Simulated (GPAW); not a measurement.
# Near-edge structure at the Y L₃ edge of YSe (Fm-3m)

What does one-electron theory with a core hole give for the Y L₃ edge of YSe (Fm-3m)?

Method: X-ray absorption from dipole matrix elements to empty bands, plane-wave PAW LDA, in GPAW 26.7.0.

### 1. The starting structure

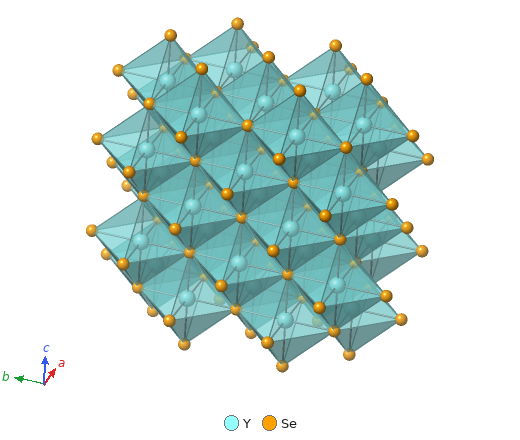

The starting structure, seen from a free direction (yttrium teal, selenium orange). 1×2×2 cells are drawn. This picture shows the conventional cell, with its axes. Some periodic images of atoms are drawn too.

Coordinates:

```cif
data_structure
_symmetry_space_group_name_H-M 'Fm-3m'
_symmetry_Int_Tables_number 225
_cell_length_a 5.7030
_cell_length_b 5.7030
_cell_length_c 5.7030
_cell_angle_alpha 90.000
_cell_angle_beta 90.000
_cell_angle_gamma 90.000
_cell_volume 185.49
loop_
_atom_site_label
_atom_site_type_symbol
_atom_site_symmetry_multiplicity
_atom_site_Wyckoff_symbol
_atom_site_fract_x
_atom_site_fract_y
_atom_site_fract_z
_atom_site_occupancy
Y1 Y 4 b 0.50000 0.00000 0.00000 1
Se1 Se 4 a 0.00000 0.00000 0.00000 1
```

### 2. Ground state of the crystal

The ground state comes first: it tells whether the system has a gap, which decides how the excited electron is treated.

File scf.py:

```python
import numpy as np
from ase import Atoms
from ase.parallel import parprint, paropen
from gpaw import GPAW, PW, FermiDirac, Mixer, MixerDif, setup_paths
from gpaw.test import gen
setup_paths.insert(0, '.')
gen('Y', name='nch2p', xcname='LDA', corehole=(2, 1, 0), write_xml=True)
from gpaw.mpi import world
world.barrier()

atoms = Atoms('YSe',
    cell=[[0, 2.8515, 2.8515],
     [2.8515, 0, 2.8515],
     [2.8515, 2.8515, 0]],
    scaled_positions=[[0.5, 0.5, 0.5],
     [0, 0, 0]],
    pbc=True)
atoms.calc = calc = GPAW(legacy_gpaw=True, mode=PW(430), xc='LDA', setups={0: 'nch2p'},
    kpts={'size': (8, 8, 8), 'gamma': True}, occupations=FermiDirac(0.05),
    charge=0, mixer=Mixer(0.1, 5, 50), maxiter=150,
    convergence={'density': 0.0001}, txt='scf.txt')
energy = atoms.get_potential_energy() + calc.get_reference_energy()
ef = calc.get_fermi_level()
out = dict(energy=energy, fermi=ef, forces=atoms.get_forces().tolist())
parprint(f'all-electron energy {energy:.4f} eV, Fermi level {ef:.4f} eV')
ev = np.array([[calc.get_eigenvalues(k, s) for k in range(len(calc.get_ibz_k_points()))] for s in range(calc.get_number_of_spins())])
out['homo'], out['lumo'], out['counts'] = ev[ev < ef].max(), ev[ev > ef].min(), sorted(set((ev < ef).sum((0, 2)).tolist()))
out['filled'] = (ev[:, 0] < ef).sum(1).tolist()
import json
with paropen('out.json', 'w') as f:
    json.dump(out, f)
```

On the command line:

```
$ OMP_NUM_THREADS=1 mpirun -n 4 gpaw python scf.py
```

Numbers of over 12 decimals in the logs are rounded to 6 here.

Output:

```text
Input parameters:
  convergence: {density: 0.0001}
  kpts: {gamma: True,
         size: (8, 8, 8)}
  maxiter: 150
  mixer: {backend: pulay,
          beta: 0.1,
          method: separate,
          nmaxold: 5,
          weight: 50}
  mode: {ecut: 430.0,
         name: pw}
  occupations: {fixmagmom: False,
                name: fermi-dirac,
                width: 0.05}
  setups: {0: nch2p}

Initialize ...

[... PAW data sets ...]

Reference energy: -158005.060064  # eV

Spin-paired calculation

[... convergence settings ...]
Symmetries present (total): 48
  [... symmetry matrices ...]

512 k-points: 8 x 8 x 8 Monkhorst-Pack grid + [1/16,1/16,1/16]
29 k-points in the irreducible part of the Brillouin zone
       k-points in crystal coordinates                weights
   0:     0.00000000    0.00000000    0.00000000          1/512
   1:     0.12500000    0.12500000    0.00000000          6/512
   2:     0.12500000    0.12500000    0.12500000          8/512
   3:     0.25000000    0.12500000    0.12500000         12/512
   4:     0.25000000    0.25000000    0.00000000          6/512
   5:     0.25000000    0.25000000    0.12500000         24/512
   6:     0.25000000    0.25000000    0.25000000          8/512
   7:     0.37500000    0.25000000   -0.37500000         24/512
   8:     0.37500000    0.25000000    0.12500000         24/512
   9:     0.37500000    0.25000000    0.25000000         24/512
          ...
  28:     0.50000000    0.50000000    0.50000000          4/512

Wave functions: Plane wave expansion
  Cutoff energy: 430.000 eV
  Number of coefficients (min, max): 923, 960
  Pulay-stress correction: 0.000000 eV/Ang^3 (de/decut=0.000000)
  Using FFTW library
  Wavefunction extrapolation:
    Improved wavefunction reuse through dual PAW basis

Occupation numbers: Fermi-Dirac:
  width: 0.0500  # eV

Eigensolver
   Davidson(niter=2)

Densities:
  Coarse grid: 20*20*20 grid
  Fine grid: 40*40*40 grid
  Total Charge: 0.000000

Density mixing:
  Method: separate
  Backend: pulay
  Linear mixing parameter: 0.1
  old densities: 5
  Width of damping distribution: 1.1
  Damping of long wavelength oscillations: 50

[... Hamiltonian set-up ...]
Number of atoms: 2
Number of atomic orbitals: 17
Number of bands in calculation: 15
Number of valence electrons: 17
Bands to converge: occupied

... initialized

Initializing position-dependent things.

Density initialized from atomic densities
Creating initial wave functions:
  15 bands from LCAO basis set

                Y

       Se

Atomic positions and initial magnetic moments

Positions:
   0 Y      2.851500    2.851500    2.851500    ( 0.0000,  0.0000,  0.0000)
   1 Se     0.000000    0.000000    0.000000    ( 0.0000,  0.0000,  0.0000)

Unit cell:
           periodic     x           y           z      points  spacing
  1. axis:    yes    0.000000    2.851500    2.851500    20     0.1646
  2. axis:    yes    2.851500    0.000000    2.851500    20     0.1646
  3. axis:    yes    2.851500    2.851500    0.000000    20     0.1646

  Lengths:   4.032630   4.032630   4.032630
  Angles:   60.000000  60.000000  60.000000

Effective grid spacing dv^(1/3) = 0.1796

iter:   1   -13.285934
iter:   2   -13.261839   -1.72  -1.37
iter:   3   -13.205719   -2.03  -1.43
iter:   4   -13.205145   -3.53  -1.75
iter:   5   -13.205533c  -3.22  -1.76
iter:   6   -13.205025c  -3.79  -2.51
iter:   7   -13.204833c  -4.55  -3.10
iter:   8   -13.204776c  -4.97  -3.05
iter:   9   -13.204779c  -5.78  -3.69
iter:  10   -13.204783c  -6.45  -3.66
iter:  11   -13.204779c  -6.92  -4.06c
iter:  12   -13.204780c  -7.93c -4.79c

Converged after 12 iterations.

Dipole moment: (-0.000000, -0.000000, -0.000000) |e|*Ang

Energy contributions relative to reference atoms: (reference = -158005.060064)

Kinetic:        +11.691408
Potential:      -10.413785
External:        +0.000000
XC:             -14.237243
Entropy (-ST):   -0.011854
Local:           -0.239232
SIC:             +0.000000
--------------------------
Free energy:    -13.210707
Extrapolated:   -13.204780

Showing only first 2 kpts
 Kpt  Band  Eigenvalues  Occupancy
  0     6      6.30688    2.00000
  0     7      6.30688    2.00000
  0     8      9.04420    1.97760
  0     9      9.04420    1.97760

  1     6      5.99371    2.00000
  1     7      5.99371    2.00000
  1     8      8.63804    1.99999
  1     9      9.82655    0.00003

Fermi level: 9.26823

No gap
No difference between direct/indirect transitions

Forces in eV/Ang:
  0 Y     0.00000    0.00000   -0.00000
  1 Se    0.00000   -0.00000   -0.00000
Scalar-relativistic atomic LDA calculation for Y (Yttrium, Z=39)
Core hole in 2p state (2p occupation: 6.0)
750 radial gridpoints.
|------------------------------------------------|
|------------------------------------------------|
[... the atom generator's iteration count ...]

Energy contributions:
-------------------------
Kinetic:    +3468.645094
XC:          -105.479064
Potential:  -6743.658531
-------------------------
Total:      -3380.492502

state      eigenvalue         ekin         rmax
-----------------------------------------------
1s^2.0 :  -618.543443   785.386613        0.025
2s^2.0 :   -84.799187   156.853497        0.141
2p^6.0 :   -75.594584   151.889632        0.113
3s^2.0 :   -13.512336    39.809453        0.422
3p^6.0 :   -10.520490    36.681922        0.416
3d^10.0:    -5.564517    31.548104        0.361
4s^2.0 :    -1.763072     8.054635        1.128
4p^6.0 :    -1.027192     6.241997        1.244
4d^1.0 :    -0.097195     2.169838        1.804
5s^2.0 :    -0.155371     0.952255        3.320
5p^0.0 :    -0.054980     0.500247        4.410
-----------------------------------------------
(units: Bohr and Hartree)

Generating PAW setup
Kinetic energy of the core from tauc = 3468.026130082391
Cutoffs:
rc(s)=2.510
rc(p)=2.490
rc(d)=2.430
rc(vbar)=2.450
rc(comp)=2.410
rc(nct)=2.510

Kinetic energy of the core states: 3411.009492
Charge: 0.0
Core electrons: 28.0
Valence electrons: 11.0
Pseudo-core charge: 0.003786
Shape function alpha=1.722
Pseudo-electron charge 7.472037
state    eigenvalue         norm
--------------------------------
4s(2) :    -1.763072     0.685202
5s(2) :    -0.155371     0.971849
4p(6) :    -1.027192     0.548140
5p(0) :    -0.054980     0.976393
4d(1) :    -0.097195     0.865310
*d    :     0.902805
--------------------------------

Diagonalizing with gridspacing h=0.050

state   all-electron     PAW
-------------------------------
4s:      -1.763072    -1.763529
4p:      -1.027192    -1.027856
4d:      -0.097195    -0.097523
*f:                    0.059866
-------------------------------
all-electron energy -158018.2648 eV, Fermi level 9.2682 eV
```

Elapsed: 4.3 s, on 4 MPI ranks of Arm Neoverse V2, shared host; peak memory 0.17 GiB; 17 s of CPU time.

The mesh shows no gap, so the system is treated as a metal and the core electron is put at the Fermi level (neutral cell).

### 3. Spectrum without a core hole, Y atom 1

This cheap baseline ignores the attraction of the hole: it shows the absorber's empty states as they are in the ground state. The data set with a hole of occupation 0 only carries the core orbital.

The absorber has 6 Se at 2.85 Å (octahedral, site symmetry m-3m).

File xas.py:

```python
import numpy as np
from ase import Atoms
from ase.parallel import parprint, paropen
from gpaw import GPAW, PW, FermiDirac, Mixer, MixerDif, setup_paths
from gpaw.test import gen
setup_paths.insert(0, '.')
gen('Y', name='nch2p', xcname='LDA', corehole=(2, 1, 0), write_xml=True)
from gpaw.mpi import world
world.barrier()

atoms = Atoms('YSe',
    cell=[[0, 2.8515, 2.8515],
     [2.8515, 0, 2.8515],
     [2.8515, 2.8515, 0]],
    scaled_positions=[[0.5, 0.5, 0.5],
     [0, 0, 0]],
    pbc=True)
atoms.calc = calc = GPAW(legacy_gpaw=True, mode=PW(430), xc='LDA', setups={0: 'nch2p'},
    kpts={'size': (10, 10, 10), 'gamma': True}, occupations=FermiDirac(0.1),
    charge=0, mixer=Mixer(0.1, 5, 50), maxiter=150,
    convergence={'density': 0.0001}, txt='scf.txt')
energy = atoms.get_potential_energy() + calc.get_reference_energy()
ef = calc.get_fermi_level()
out = dict(energy=energy, fermi=ef, forces=atoms.get_forces().tolist())
parprint(f'all-electron energy {energy:.4f} eV, Fermi level {ef:.4f} eV')
ev = np.array([[calc.get_eigenvalues(k, s) for k in range(len(calc.get_ibz_k_points()))] for s in range(calc.get_number_of_spins())])
out['homo'], out['lumo'], out['counts'] = ev[ev < ef].max(), ev[ev > ef].min(), sorted(set((ev < ef).sum((0, 2)).tolist()))
out['filled'] = (ev[:, 0] < ef).sum(1).tolist()

from ase.units import Ha
from gpaw.xas import dipole_matrix_elements
nb = int(calc.get_number_of_electrons() / 2) + 36
top = nb
nscf = calc.fixed_density(kpts={'size': (8, 8, 8), 'gamma': True},
    convergence={'eigenstates': 1.0}, txt='nscf.txt')
nscf.diagonalize_full_hamiltonian(nbands=nb)
cell = atoms.cell.array
ops = [cell.T @ U.T @ np.linalg.inv(cell.T) for U in nscf.wfs.kd.symmetry.op_scc]
E = np.arange(-25, 34, 0.1)
fwhm = np.interp(E, [4, 25], [1.5, 3.5])
Y, X, zero, highest = 0, 0, 1e9, 1e9
for spin in range(nscf.get_number_of_spins()):
    wfs = nscf.wfs
    A = dipole_matrix_elements(wfs.setups[0])
    eps = np.zeros((wfs.kd.nibzkpts, nb))
    d = np.zeros((3, A.shape[1], wfs.kd.nibzkpts, nb), complex)
    for kpt in wfs.kpt_u:
        if kpt.s == spin and 0 in kpt.P_ani:
            eps[kpt.k] = kpt.eps_n * Ha
            d[:, :, kpt.k] = (kpt.weight * wfs.nspins / 2) ** 0.5 * np.inner(A, kpt.P_ani[0])
    world.sum(eps)
    world.sum(d)
    T = np.einsum('amkn,bmkn->abkn', d, d.conj()).real
    T = sum(np.einsum('ai,ijkn,bj->abkn', R, T, R) for R in ops) / len(ops)
    empty = eps > ef
    zero, highest = min(zero, eps[empty].min()), min(highest, eps[:, top - 1].min())
    lines = [(eps, T, empty)] if spin == 0 else lines + [(eps, T, empty)]
for eps, T, empty in lines:
    f = np.einsum('aakn->akn', T).reshape(3, -1)
    x = eps.ravel() - zero
    w = np.interp(x, E, fwhm) / 2.35482
    g = np.exp(-0.5 * ((E[:, None] - x) / w) ** 2) / (w * (2 * np.pi) ** 0.5)
    Y = Y + (f * empty.ravel()) @ g.T
    X = X + (f * ~empty.ravel()) @ g.T
out.update(E=E.round(2).tolist(), xas=Y.tolist(), xes=X.tolist(), zero=zero, valid=highest - zero, nk=len(eps), nb=nb)
for i in range(0, len(E), 10):
    parprint(f'{E[i]:7.2f}', *(f'{v:10.3e}' for v in Y[:, i]))
import json
with paropen('out.json', 'w') as f:
    json.dump(out, f)
```

On the command line:

```
$ OMP_NUM_THREADS=1 mpirun -n 4 gpaw python xas.py
```

Output:

```text
Input parameters:
  convergence: {density: 0.0001}
  kpts: {gamma: True,
         size: (10, 10, 10)}
  maxiter: 150
  mixer: {backend: pulay,
          beta: 0.1,
          method: separate,
          nmaxold: 5,
          weight: 50}
  mode: {ecut: 430.0,
         name: pw}
  occupations: {fixmagmom: False,
                name: fermi-dirac,
                width: 0.1}
  setups: {0: nch2p}

Initialize ...

[...]
*d    :     0.902805
--------------------------------

Diagonalizing with gridspacing h=0.050

state   all-electron     PAW
-------------------------------
4s:      -1.763072    -1.763529
4p:      -1.027192    -1.027856
4d:      -0.097195    -0.097523
*f:                    0.059866
-------------------------------
all-electron energy -158018.2716 eV, Fermi level 9.3045 eV
[...]
32.00  1.126e-05  1.126e-05  1.126e-05
  33.00  1.107e-05  1.107e-05  1.107e-05
[key lines of the parts left out:]
Converged after 12 iterations.
Dipole moment: (-0.000000, -0.000000, -0.000000) |e|*Ang
Free energy:    -13.228755
Fermi level: 9.30447
```

It took 21 s on 4 MPI ranks; peak memory 0.28 GiB.

The Y L₃ spectrum, Y atom 1, no core hole (energy from the lowest empty level; intensity scaled to a mean of 1 over the first 20 eV):

```csv
E (eV),intensity
-2.0,0.00
-0.5,0.19
1.0,1.48
2.5,3.26
4.0,1.33
5.5,0.78
7.0,1.07
8.5,0.85
10.0,0.60
11.5,0.67
13.0,0.49
14.5,0.62
16.0,0.79
17.5,0.66
19.0,0.52
20.5,0.51
22.0,0.52
23.5,0.57
25.0,0.68
26.5,0.76
28.0,0.72
29.5,0.65
31.0,0.57
```

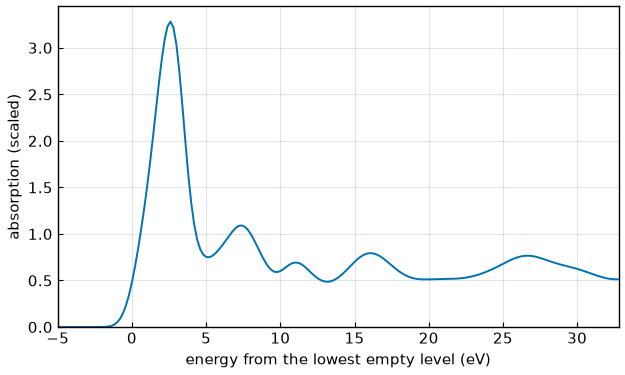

The Y L₃ edge, Y atom 1, no core hole: main maxima at 2.6, 7.4 and 16.0 eV.

Main maxima below 30 eV (height): 2.6 eV (3.28), 7.4 eV (1.09), 11.0 eV (0.69), 16.0 eV (0.79) and 26.6 eV (0.77). At an L edge the dipole rule selects empty d (and weakly s) states on the absorber, and the strong line at the onset measures the empty part of its d band.

The same matrix elements for filled bands give the Y L₃ emission of Y atom 1 (ground-state approximation; energy from the lowest empty level, largest value 1):

```csv
E (eV),emission
-24.0,0.00
-22.5,0.00
-21.0,0.00
-19.5,0.00
-18.0,0.00
-16.5,0.00
-15.0,0.03
-13.5,0.01
-12.0,0.00
-10.5,0.00
-9.0,0.00
-7.5,0.04
-6.0,0.39
-4.5,0.87
-3.0,0.11
-1.5,0.57
0.0,0.79
1.5,0.02
3.0,0.00
```

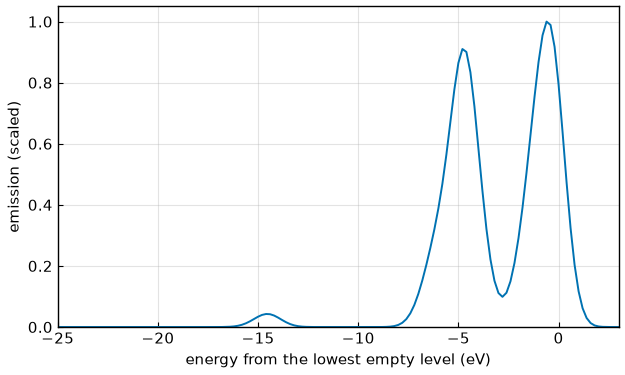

X-ray emission from the filled bands.

Emission maxima: -4.8 eV (0.91) and -0.6 eV (1.00).

### 4. Supercell without a hole, the energy reference

The photon energy needs a difference of total energies, so the cell and mesh of the coming hole run are first run without a hole.

Edit scf.py of step 2 so:

```diff
@@ -10,11 +10,21 @@
 
-atoms = Atoms('YSe',
-    cell=[[0, 2.8515, 2.8515],
-     [2.8515, 0, 2.8515],
-     [2.8515, 2.8515, 0]],
-    scaled_positions=[[0.5, 0.5, 0.5],
-     [0, 0, 0]],
+atoms = Atoms('Y6Se6',
+    cell=[[-5.703, -2.8515, -2.8515],
+     [5.703, -2.8515, -2.8515],
+     [-2.8515, -5.703, 2.8515]],
+    scaled_positions=[[0.25, 0.75, 0],
+     [0.75, 0.25, 0],
+     [0.58333333, 0.75, 0.33333333],
+     [0.08333333, 0.25, 0.33333333],
+     [0.91666667, 0.75, 0.66666667],
+     [0.41666667, 0.25, 0.66666667],
+     [0, 0, 0],
+     [0.5, 0.5, 0],
+     [0.33333333, 0, 0.33333333],
+     [0.83333333, 0.5, 0.33333333],
+     [0.66666667, 0, 0.66666667],
+     [0.16666667, 0.5, 0.66666667]],
     pbc=True)
 atoms.calc = calc = GPAW(legacy_gpaw=True, mode=PW(430), xc='LDA', setups={0: 'nch2p'},
-    kpts={'size': (8, 8, 8), 'gamma': True}, occupations=FermiDirac(0.05),
+    kpts={'size': (4, 4, 4), 'gamma': True}, occupations=FermiDirac(0.1),
     charge=0, mixer=Mixer(0.1, 5, 50), maxiter=150,
```

On the command line:

```
$ OMP_NUM_THREADS=1 mpirun -n 4 gpaw python scf.py
```

Output:

```text
Input parameters:
  convergence: {density: 0.0001}
  kpts: {gamma: True,
         size: (4, 4, 4)}
  maxiter: 150
  mixer: {backend: pulay,
          beta: 0.1,
          method: separate,
          nmaxold: 5,
          weight: 50}
  mode: {ecut: 430.0,
         name: pw}
  occupations: {fixmagmom: False,
                name: fermi-dirac,
                width: 0.1}
  setups: {0: nch2p}

Initialize ...

[...]
5s(2) :    -0.155371     0.971849
4p(6) :    -1.027192     0.548140
5p(0) :    -0.054980     0.976393
4d(1) :    -0.097195     0.865310
*d    :     0.902805
--------------------------------

Diagonalizing with gridspacing h=0.050

state   all-electron     PAW
-------------------------------
4s:      -1.763072    -1.763529
4p:      -1.027192    -1.027856
4d:      -0.097195    -0.097523
*f:                    0.059866
-------------------------------
all-electron energy -948109.6802 eV, Fermi level 9.2520 eV
[key lines of the parts left out:]
Converged after 21 iterations.
Dipole moment: (0.000000, 0.000000, 0.000000) |e|*Ang
Free energy:    -79.407102
Fermi level: 9.25205
```

It took 80 s on 4 MPI ranks; peak memory 0.33 GiB.

Reference energy: -948109.680 eV with the cores included.

[end of part 1 of 3]

[Banner, clock and machine lines of the logs are left out without a mark of their own.]

[Logs are printed without paths, hosts, clocks, repeated set-up lines and the standing remarks that a program may print on its own settings, such as how far it seeks lower states.]

[Hosts, paths, dates, database ids (printed as entryN), source tags and the programs' standing remarks are cut or masked in the printed files.]

[Lists of maxima count a maximum above −3 eV only where it reaches 4 % of the highest in the window and stands out from its surroundings by 2 % of it (1.5 % where it reaches 55 %); shoulders and weaker maxima are passed over, and of the rest the first, up to two pre-edge ones and the few strongest are named.]
